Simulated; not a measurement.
**Run report: Al₃SbP₂, band-structure calculation (part 1 of 2)**

- system: Al₃SbP₂ (6 atoms in the cell)
- method: DFT, PBE with spin-orbit coupling, plane waves, PAW

The structure was built on a prototype by a generator; it need not be a known phase. The geometry comes from this level: r2SCAN.

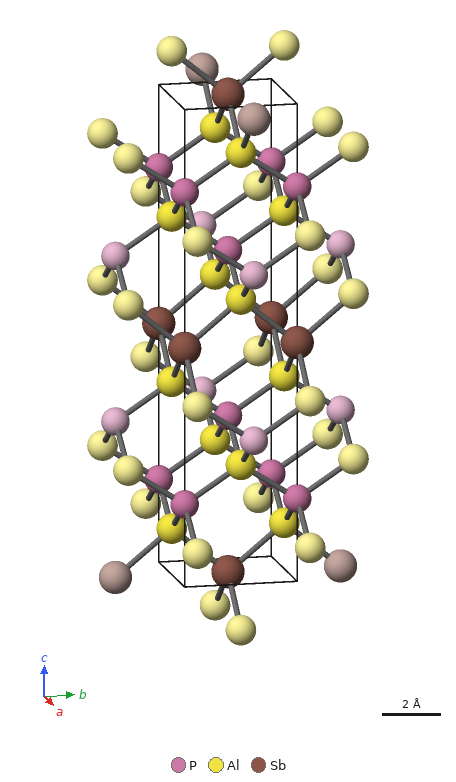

The input geometry (ball-and-stick view of the cell 2 times as large as that of the calculation, set on its symmetry axes, seen slightly off an axis; neighbours outside the cell are drawn fainter).

**The input**
```yaml
crystal:
  lattice:
    - [-2.0176045012, 2.0176045012, 8.5563913618]
    - [2.0176045012, -2.0176045012, 8.5563913618]
    - [2.0176045012, 2.0176045012, -8.5563913618]
  atoms:
    - { symbol: P, position: [0.1733261764, 0.1733261764, 0.0] }
    - { symbol: Al, position: [0.75, 0.25, 0.5] }
    - { symbol: P, position: [0.8266738236, 0.8266738236, 0.0] }
    - { symbol: Al, position: [0.4037489251, 0.9037489251, 0.5] }
    - { symbol: Sb, position: [0.5, 0.5, 0.0] }
    - { symbol: Al, position: [0.0962510749, 0.5962510749, 0.5] }
kpoints:
  mp_grid: { grid: [10, 10, 10] }
  band_path:
    path:
      - [0.0, 0.0, 0.0]
      - [0.0, 0.0, 0.5]
      - [0.25, 0.25, 0.25]
      - [0.0, 0.5, 0.0]
      - [0.5, 0.5, -0.5]
      - [0.2639005122, 0.7360994878, -0.2639005122]
      - [-0.2639005122, 0.2639005122, 0.2639005122]
      - [-0.0278010244, 0.0278010244, 0.5]
      - [0.5, 0.5, -0.0278010244]
      - [0.05, 0.05, -0.05]
    npoints: 1
hamiltonian:
  xc: pbe
scf:
  occupations: { method: fermi_dirac, width: 0.02 }
  n_extra_bands: 10
magnetization:
  noncollinear: true
  spin_orbit: true
output:
  forces: true
  stress: true
  eigenvalues: true
  write_density: true
  write_potential: true
  elf: true
  volumetric_format: npy
```

Hardware: 4 threads of Arm Neoverse V2, 24 GiB of memory available, shared host.

Run as:
```bash
dft run input.yaml --threads 4 --pin off --max-ram 6451MiB --backend cpu --events-out ev --progress --plain --runs-dir out
```

**The program's output**
```
basis.fft_grid_basis auto: the FFT boxes are laid along the combinations [[1, -1, 0], [0, 1, 0], [1, 0, 1]] of the cell's own vectors, 5.707, 9.020 and 4.035 Å long. The dense box has 40×64×27 points. Along the cell's own vectors, as sized, it would have 64×64×64, 3.79 times as many. Of the 8 symmetry operations that the crystal satisfies within crystal.symmetry.tolerance (time reversal apart; of a slab, those that keep its plane) the dense box along the cell's own vectors carries 8, and the one as laid loses 7 of those. basis.fft_grid_basis: typed keeps the cell's own vectors: state it where this run's energies or levels are differenced outside the engine with another run's, or held beside a run that keeps those vectors. Those combinations have planes normal to reciprocal vector 3, as the cell's own vectors have. Each planar average written beside output.write_density, output.write_potential has a row for each plane of the box: 27. The volumetric files lie along those combinations, not along the cell's own vectors: a cube or XSF file states them, and fields.json those of NumPy files.
scf.n_extra_bands = 10 over 34 filled bands (N_el = 34.0): the run solves 44 bands
Engine: dft, aarch64-unknown-linux-gnu
Pseudopotentials: kind: paw_fr
Pseudopotential: P, paw_fr, valence charge 5, recommended cutoff 420 eV (normal), P.paw#standard-fr
Pseudopotential: Al, paw_fr, valence charge 3, recommended cutoff 420 eV (normal), Al.paw#standard-fr
Pseudopotential: Sb, paw_fr, valence charge 15, recommended cutoff 420 eV (normal), Sb.paw#standard-fr
Functional definition: PBE
  parameter kappa = 0.804
  parameter beta = 0.06672455060314922
  exchange = pbe_x(kappa = kappa, mu = beta*pi^2/3)
  correlation = pbe_c(beta = beta)
non-collinear run that drives no moment, with spin-orbit: no starting moment large enough to seed its density (crystal.atoms[].spin), no starting occupations that ask for one, no magnetisation constraint and no magnetic field, so the semilocal B_xc is pinned to zero
Crystal: 6 atoms, lattice volume = 139.323 Å³
Basis set: ecut = 420 eV, 2705 PW (Γ), FFT grids on a1−a2, a2, a1+a3, exchange–correlation on 80×128×54 points (8 copies of the dense FFT grid, shifted against one another)
Bands: 44, of which v1, the nominal top of the filled ones, is band 34 counted from 1 (33 counted from 0)
Symmetry: 8 space group operations + 8 with time reversal
Magnetic group: BNS 119.316 (UNI 976), of the structure as read, at distance tolerance 5.2e-5 Å
k-points: 102 of 1000 (time reversal used)
Projection manifold: j_resolved (fully-relativistic pseudo-atomic orbitals)
Non-local potential: P, projectors of the file, l = 0: 2, l = 1: 4, l = 2: 4
Non-local potential: Al, projectors of the file, l = 0: 2, l = 1: 4, l = 2: 2
Non-local potential: Sb, projectors of the file, l = 0: 2, l = 1: 4, l = 2: 4, l = 3: 4
PAW form: soft (Blöchl's): semilocal exchange-correlation on the pseudo side does not see the compensation charge
PAW one-centre angular grid: P, 110 points (default); XC on 64 Gauss nodes
PAW one-centre angular grid: Al, 110 points (default); XC on 64 Gauss nodes
PAW one-centre angular grid: Sb, 590 points (default); XC on 96 Gauss nodes
Initial density: superposition of atomic densities (chi_scale 0.1, normalization cell, long waves kept (reshape's long-wave potential 0.05 eV rms))
Initial wavefunctions: pseudopotential atomic-orbital guess
Functional: x = pbe(κ = 0.804, μ = 0.2195149727645171), c = pbe(β = 0.06672455060314922)
SCF iter   1: F=—  HF=-9613.823665 eV  |F-HF|=—  |Δ(HF+E_count)|=         —  Δρ=3.77e-2  dr2=2.48e0  dr2_m=0.00e0 (ungated)  ethr=3.10e-3  |M|=0.00e0 ∫|m|=0.00e0 μB  |m|>n=0.0e0 m-floor=0.0e0 τ_xc=0.0e0  β_m=0.30  ⟨swp⟩=8.7  Hψ=26965  notcnv=0  defer=1
preconditioner: auto → Resta (q_TF=auto, 2.157 Å⁻¹)  ε∞=4.7  [insulator: Δε(μ)=1.232 eV  Ē_g=7.987 eV  σ=0.020 eV  W_gap=1.00  n_scr=20 (ndim 8)  ℏωp=15.4 eV  f_vac=0.000  D(μ)=0.00/eV (n_scr^D=0)  ε∞_Penn≈4.7]
spin=Noncollinear: Resta preconditioning applied to the charge; magnetization (m_x, m_y, m_z) channels mix plain (no charge-response kernel on spin).
SCF iter   2: F=—  HF=-9613.529639 eV  |F-HF|=—  |Δ(HF+E_count)|=   2.94e-1  Δρ=2.77e-2  dr2=1.28e0  dr2_m=0.00e0 (ungated)  ethr=3.10e-3  |M|=0.00e0 ∫|m|=0.00e0 μB  |m|>n=0.0e0 m-floor=0.0e0 τ_xc=0.0e0  β_m=0.65  ⟨swp⟩=1.1  Hψ=5338  notcnv=0  defer=79
SCF iter   3: F=—  HF=-9613.258300 eV  |F-HF|=—  |Δ(HF+E_count)|=   2.71e-1  Δρ=3.68e-3  dr2=2.05e-2  dr2_m=0.00e0 (ungated)  ethr=3.10e-3  |M|=0.00e0 ∫|m|=0.00e0 μB  |m|>n=0.0e0 m-floor=0.0e0 τ_xc=0.0e0  β_m=0.78  ⟨swp⟩=2.2  Hψ=6874  notcnv=0  defer=79
SCF iter   4: F=—  HF=-9613.265425 eV  |F-HF|=—  |Δ(HF+E_count)|=   7.12e-3  Δρ=8.23e-4  dr2=1.44e-3  dr2_m=0.00e0 (ungated)  ethr=6.04e-5  |M|=0.00e0 ∫|m|=0.00e0 μB  |m|>n=0.0e0 m-floor=0.0e0 τ_xc=0.0e0  β_m=0.89  ⟨swp⟩=3.4  Hψ=7705  notcnv=0  defer=450
SCF iter   5: F=—  HF=-9613.267106 eV  |F-HF|=—  |Δ(HF+E_count)|=   1.68e-3  Δρ=2.83e-4  dr2=1.21e-4  dr2_m=0.00e0 (ungated)  ethr=4.25e-6  |M|=0.00e0 ∫|m|=0.00e0 μB  |m|>n=0.0e0 m-floor=0.0e0 τ_xc=0.0e0  β_m=0.95  ⟨swp⟩=2.0  Hψ=7076  notcnv=0  defer=450
SCF iter   6: F=—  HF=-9613.267244 eV  |F-HF|=—  |Δ(HF+E_count)|=   1.39e-4  Δρ=5.65e-5  dr2=3.50e-6  dr2_m=0.00e0 (ungated)  ethr=3.57e-7  |M|=0.00e0 ∫|m|=0.00e0 μB  |m|>n=0.0e0 m-floor=0.0e0 τ_xc=0.0e0  β_m=0.91  ⟨swp⟩=2.0  Hψ=7506  notcnv=0  defer=450
SCF iter   7: F=—  HF=-9613.267265 eV  |F-HF|=—  |Δ(HF+E_count)|=   2.08e-5  Δρ=1.58e-5  dr2=4.29e-7  dr2_m=0.00e0 (ungated)  ethr=1.03e-8  |M|=0.00e0 ∫|m|=0.00e0 μB  |m|>n=0.0e0 m-floor=0.0e0 τ_xc=0.0e0  β_m=0.89  ⟨swp⟩=2.5  Hψ=8026  notcnv=0  defer=450
SCF iter   8: F=-9613.267265 eV  HF=-9613.267265 eV  |F-HF|=3.72e-8  |Δ(HF+E_count)|=   1.86e-7  Δρ=3.43e-6  dr2=2.94e-8  dr2_m=0.00e0 (ungated)  ethr=2.94e-10  |M|=0.00e0 ∫|m|=0.00e0 μB  |m|>n=0.0e0 m-floor=0.0e0 τ_xc=0.0e0  ⟨swp⟩=20.9  Hψ=40076  notcnv=0
SCF 1 converged in 8 iterations: F = -9613.267265 eV  dr2 = 2.94e-8
  greatest PAW one-centre occupation: 0.995 electrons in one spin orbital (limit 2), on the Sb atom at site 4 (counted from 0), in its partial waves of l = 2
```

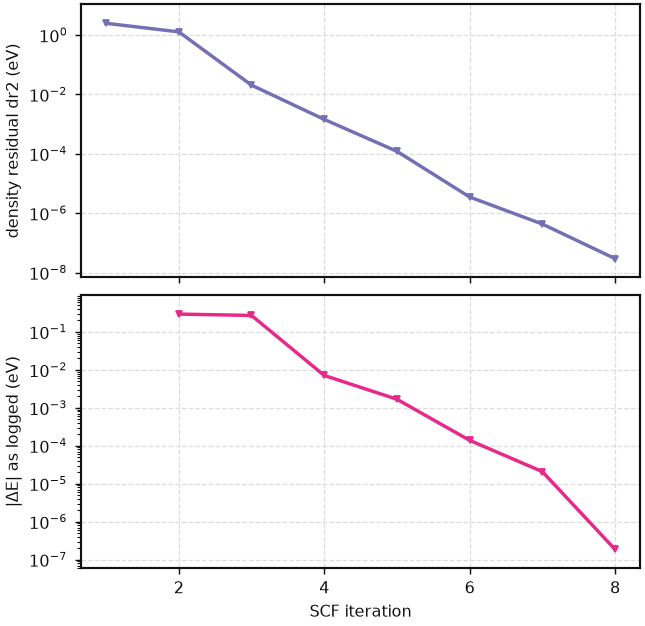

Convergence of the self-consistent field: density residual dr2 and size of the energy change against the SCF iteration. The residual falls at every step.

```
NSCF: frozen V_eff on 10 k-points
SCF converged after 8 iterations
Magnetization: |M| = 0.0000 μB,  M = (+0.0000, +0.0000, +0.0000) μB
Absolute magnetization: 0.0000 μB (∫|m|)
  site 0: m = (+0.0000, +0.0000, +0.0000) μB, |m| = 0.0000 μB  (R = 0.99 Å)
  site 1: m = (+0.0000, +0.0000, +0.0000) μB, |m| = 0.0000 μB  (R = 0.99 Å)
  site 2: m = (+0.0000, +0.0000, +0.0000) μB, |m| = 0.0000 μB  (R = 0.99 Å)
  site 3: m = (+0.0000, +0.0000, +0.0000) μB, |m| = 0.0000 μB  (R = 0.99 Å)
  site 4: m = (+0.0000, +0.0000, +0.0000) μB, |m| = 0.0000 μB  (R = 1.07 Å)
  site 5: m = (+0.0000, +0.0000, +0.0000) μB, |m| = 0.0000 μB  (R = 0.99 Å)
Free energy (F): -9613.267265 eV
Harris-Foulkes:  -9613.267265 eV  (|F-HF|=3.72e-8)
Internal energy: -9613.267265 eV  (E = F + TS)
E sigma→0 (E₀):  -9613.267265 eV
Fermi energy:    6.477537 eV
--- Per-component energies (eV) ---
  E_band       = -193.204457
  E_kinetic    = 416.562378
  E_local      = -2392.930118  (includes V_loc(G=0)·N_el)
  E_nonlocal   = 463.537075
  E_hartree    = 1074.337512
  E_xc         = -380.245400
  E_vxc        = -304.041535  (∫ρ·V_xc dr)
  E_paw        = -7121.324254  (= ΣΔE_a)
  E_vpaw       = -525.006616  (= ΣTr[D̂ρ^β])
  E_aug_tail   = -0.000002  (compensation charges beyond the density's cutoff)
  E_ewald      = -1673.204457
  E_smearing   = -0.000000  (= −TS)
  E_closure    = -0.000000  (closes the sum)
  Σ components = -9613.267265   (vs F -9613.267265, Δ=0.00e0)
--- Forces (eV/Å), atoms counted from 1 ---
  atom   1  P     -0.00000000    -0.00000000    -0.00077130
  atom   2  Al     0.00000000    -0.00000000    -0.00000000
  atom   3  P      0.00000000     0.00000000     0.00077130
  atom   4  Al    -0.00000000     0.00000000    -0.06042317
  atom   5  Sb    -0.00000000     0.00000000    -0.00000000
  atom   6  Al     0.00000000     0.00000000     0.06042317
  max |Σ_I F_I| component: 1.53e-17 eV/Å
--- Stress (GPa, compression-positive) ---
        1.263428       0.000000      -0.000000
        0.000000       1.263428       0.000000
       -0.000000       0.000000       1.309824
  P = ⅓ Tr σ = 1.2789 GPa (12.789 kbar)
--- Band table (eV; the first three rows and the last of 102) ---
  k-point 0: bands = ["-22.6776", "-22.6776", "-22.6612", "-22.6612", "-21.4438", "-21.4438", "-21.4381", "-21.4381", "-21.4162", "-21.4162", "-5.8335", "-5.8335", "-4.5960", "-4.5960", "-3.8923", "-3.8923", "1.2669", "1.2669", "1.5364", "1.5364", "3.1672", "3.1672", "3.1872", "3.1872", "3.8883", "3.8883", "3.9733", "3.9733", "5.3708", "5.3708", "5.7878", "5.7878", "6.0418", "6.0418", "7.1223", "7.1223", "7.2297", "7.2297", "7.7863", "7.7863", "8.4062", "8.4062", "9.0061", "9.0061"]
  k-point 1: bands = ["-22.6776", "-22.6774", "-22.6610", "-22.6606", "-21.4440", "-21.4433", "-21.4380", "-21.4377", "-21.4160", "-21.4158", "-5.7041", "-5.7041", "-4.5289", "-4.5288", "-3.7888", "-3.7884", "1.0601", "1.0959", "1.3637", "1.3718", "2.8637", "2.8763", "3.2070", "3.2392", "3.5893", "3.6699", "3.7523", "3.7570", "4.9642", "4.9752", "5.2183", "5.2251", "5.4745", "5.5392", "7.8063", "7.8112", "7.8112", "7.8127", "8.4449", "8.4489", "8.9801", "9.0188", "9.1269", "9.1284"]
  k-point 2: bands = ["-22.6776", "-22.6773", "-22.6601", "-22.6594", "-21.4439", "-21.4427", "-21.4374", "-21.4370", "-21.4151", "-21.4148", "-5.3330", "-5.3329", "-4.3572", "-4.3568", "-3.5017", "-3.5009", "0.7104", "0.7660", "0.9501", "0.9622", "2.2581", "2.2689", "2.7148", "2.7372", "3.1199", "3.1229", "3.7193", "3.7368", "4.3007", "4.3058", "4.5288", "4.5538", "4.7082", "4.8172", "8.3387", "8.3392", "8.8666", "8.8763", "9.0151", "9.0211", "9.6697", "9.6760", "9.7821", "9.8109"]
```

Run time: the run behind this (6 atoms in its input) took 62 s (wall time) on 4 threads of Arm Neoverse V2. The machine was shared, so the time is rough. The program was a development build.
